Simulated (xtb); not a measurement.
**C4H9O (SMILES C[CH]CCO): GFN0-xTB**

What is the vertical doublet–quartet gap of C4H9O at GFN0-xTB? 

The results are computed with xtb 6.7.1.

13 further runs of the same task are left out: 13 set aside as unsound or not needed.

## (1) The molecule

C4H9O has 14 atoms, charge 0, and is taken as a doublet. SMILES: `C[CH]CCO`. The coordinates come from a GFN2-xTB relaxation. This is one conformer, not always the lowest.

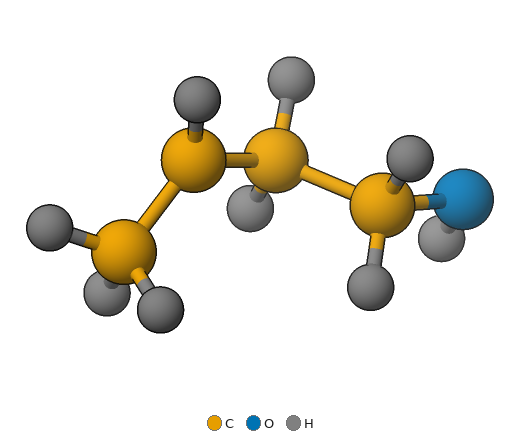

Viewed from a chosen angle; carbon amber, oxygen blue, hydrogen grey.

## (2) Energy and forces at GFN0-xTB

coord reads:

```
$coord
     -3.032084464223      1.670990325700      1.567830176557  c
     -0.256171273454      1.395713921126      1.715795732115  c
      1.271558914738      0.720363598707     -0.516065307374  c
      1.531415154135     -2.183370667131     -0.842723365277  c
      3.123792873051     -2.844585838138     -2.859439085477  o
     -3.605200603300      2.412084219995     -0.266545869878  h
     -3.728297363058      2.923481903841      3.047806985580  h
     -3.994673157585     -0.151990672204      1.824454984281  h
      0.604069852998      1.243534276310      3.554064614367  h
      0.408256431964      1.480146884374     -2.235791669828  h
      3.186323910515      1.479409891186     -0.347463942535  h
     -0.356912573158     -3.012544696095     -1.089143651928  h
      2.395397938314     -2.998900873475      0.843819406429  h
      2.452543256323     -2.134332274197     -4.396617904293  h
$end
```

Started as:

```sh
$ xtb coord --gfn 0 --grad --json --uhf 1 -P 1 > out.txt 2> xtb.err
```

What it wrote:

```text
* xtb version 6.7.1
[...]
          :  # basis functions                  38          :
[...]
          :  # electrons                        31          :
[...]
 Zeroth order Hamiltonian       ...        0 min,  0.000 sec ( 10.108%)
[...]
         ::                     SUMMARY                     ::
         :::::::::::::::::::::::::::::::::::::::::::::::::::::
         :: total energy             -16.653465085861 Eh    ::
         :: gradient norm              0.011399337287 Eh/a0 ::
         :: HOMO-LUMO gap              4.882782646469 eV    ::
         ::.................................................::
         :: H0 energy                -16.816168556580 Eh    ::
         :: repulsion energy           0.220713766522 Eh    ::
         :: electrostat energy        -0.042228379894 Eh    ::
         :: -> Gsolv                   0.000000000000 Eh    ::
         ::    -> Gsasa                0.000000000000 Eh    ::
         ::    -> Gshift               0.000000000000 Eh    ::
         :: dispersion energy         -0.003262883610 Eh    ::
         :: short-range corr.         -0.012519032299 Eh    ::
         :: add. restraining           0.000000000000 Eh    ::
         :: total charge              -0.000000000000 e     ::
         :::::::::::::::::::::::::::::::::::::::::::::::::::::
[...]
        16        1.0000           -0.3495454              -9.5116 (HOMO)
        17                         -0.1701065              -4.6288 (LUMO)
[...]
     #   Z          covCN         q      C6AA      α(0)
     1   6 c        3.751    -0.286    29.561     7.847
     2   6 c        2.885    -0.167    34.085     9.541
     3   6 c        3.800    -0.146    26.091     7.362
     4   6 c        3.674     0.095    21.480     6.717
     5   8 o        1.656    -0.561    24.069     6.636
     6   1 h        0.925     0.113     1.672     2.022
     7   1 h        0.925     0.110     1.695     2.036
     8   1 h        0.923     0.108     1.718     2.050
     9   1 h        0.926     0.116     1.649     2.008
    10   1 h        0.924     0.087     1.907     2.159
    11   1 h        0.924     0.104     1.750     2.069
    12   1 h        0.923     0.055     2.258     2.350
    13   1 h        0.924     0.084     1.942     2.179
    14   1 h        0.805     0.290     0.753     1.363
[...]
     #   Z sym  total        # sym  WBO       # sym  WBO       # sym  WBO
 ---------------------------------------------------------------------------
     1   6 c    3.979 --     2 c    1.074     6 h    0.973     7 h    0.971
                             8 h    0.943
     2   6 c    3.325 --     3 c    1.093     1 c    1.074     9 h    0.981
     3   6 c    3.988 --     2 c    1.093    10 h    0.969    11 h    0.966
                             4 c    0.929
     4   6 c    3.950 --     5 o    1.013    13 h    0.977    12 h    0.972
                             3 c    0.929
     5   8 o    2.110 --     4 c    1.013    14 h    0.983
     6   1 h    0.983 --     1 c    0.973
     7   1 h    0.987 --     1 c    0.971
     8   1 h    0.990 --     1 c    0.943
     9   1 h    0.987 --     2 c    0.981
    10   1 h    0.983 --     3 c    0.969
[...]
          | TOTAL ENERGY              -16.653465085861 Eh   |
          | GRADIENT NORM               0.011399337287 Eh/α |
          | HOMO-LUMO GAP               4.882782646469 eV   |
           -------------------------------------------------
[...]
```

Standard error:

```text
normal termination of xtb
```

Run time: 0.025 s. Hardware: 1 thread of Intel Xeon 6975P-C (Granite Rapids), shared host.

## (3) The quartet

.CHRG reads:

```
0
```

.UHF reads:

```
3
```

in.coord reads:

```
$coord angs
    -1.6045100     0.8842500     0.8296600  C
    -0.1355600     0.7385800     0.9079600  C
     0.6728800     0.3812000    -0.2730900  C
     0.8103900    -1.1553900    -0.4459500  C
     1.6530400    -1.5052900    -1.5131500  O
    -1.9077900     1.2764200    -0.1410500  H
    -1.9729300     1.5470400     1.6128300  H
    -2.1138900    -0.0804300     0.9654600  H
     0.3196600     0.6580500     1.8807300  H
     0.2160400     0.7832600    -1.1831300  H
     1.6861300     0.7828700    -0.1838700  H
    -0.1888700    -1.5941700    -0.5763500  H
     1.2675900    -1.5869500     0.4465300  H
     1.2978300    -1.1294400    -2.3265900  H
$end
```

Started as:

```sh
$ xtb in.coord --json --grad --gfn 0 --parallel 1 > out.txt
```

What it wrote (excerpt; [...] marks lines left out):

```text
* xtb version 6.7.1
[...]
          :  # basis functions                  38          :
[...]
          :  # electrons                        31          :
[...]
 Zeroth order Hamiltonian       ...        0 min,  0.000 sec ( 10.533%)
[...]
         ::                     SUMMARY                     ::
         :::::::::::::::::::::::::::::::::::::::::::::::::::::
         :: total energy             -16.405887105826 Eh    ::
         :: gradient norm              0.065920593098 Eh/a0 ::
         :: HOMO-LUMO gap              0.483336992944 eV    ::
         ::.................................................::
         :: H0 energy                -16.568590576550 Eh    ::
         :: repulsion energy           0.220713766528 Eh    ::
         :: electrostat energy        -0.042228379894 Eh    ::
         :: -> Gsolv                   0.000000000000 Eh    ::
         ::    -> Gsasa                0.000000000000 Eh    ::
         ::    -> Gshift               0.000000000000 Eh    ::
         :: dispersion energy         -0.003262883610 Eh    ::
         :: short-range corr.         -0.012519032299 Eh    ::
         :: add. restraining           0.000000000000 Eh    ::
         :: total charge               0.000000000000 e     ::
         :::::::::::::::::::::::::::::::::::::::::::::::::::::
[...]
        17        0.9999           -0.1701065              -4.6288 (HOMO)
        18        0.0001           -0.1523442              -4.1455 (LUMO)
[...]
          | TOTAL ENERGY              -16.405887105826 Eh   |
          | GRADIENT NORM               0.065920593098 Eh/α |
          | HOMO-LUMO GAP               0.483336992944 eV   |
           -------------------------------------------------
[...]
```

Standard error:

```text
normal termination of xtb
```

Wall time 0.025 s (1 thread of Intel Xeon 6975P-C (Granite Rapids), shared host).

## (4) Results

At GFN0-xTB:

| quantity | value |
| --- | --- |
| doublet: total energy | -16.65347 Eh |
| doublet: dipole moment | 1.58 D |
| doublet: HOMO energy (partly filled) | -9.51 eV |
| doublet: LUMO energy | -4.63 eV |
| doublet: dispersion energy | -8.57 kJ/mol |
| doublet: largest force on an atom | 0.289 eV/Å |
| doublet: mean polarisability (D4 model) | 56.3 bohr³ |
| quartet: total energy | -16.40589 Eh |
| quartet: dipole moment | 1.72 D |
| quartet: HOMO energy (partly filled) | -4.63 eV |
| quartet: LUMO energy | -4.15 eV |
| quartet: dispersion energy | -8.57 kJ/mol |
| quartet: largest force on an atom | 2.618 eV/Å |
| quartet: mean polarisability (D4 model) | 56.3 bohr³ |
| vertical energy of the quartet above the doublet | 6.737 eV |

What this shows: The method runs without spin polarisation, so open shells lack the exchange term that lowers high spin: such gaps come out too high and can have the wrong sign. The largest force (doublet) is 0.29 eV/Å: the shape isn't a stationary point for this species at this level. At this shape the quartet lies 6.74 eV (155 kcal/mol) above the doublet.
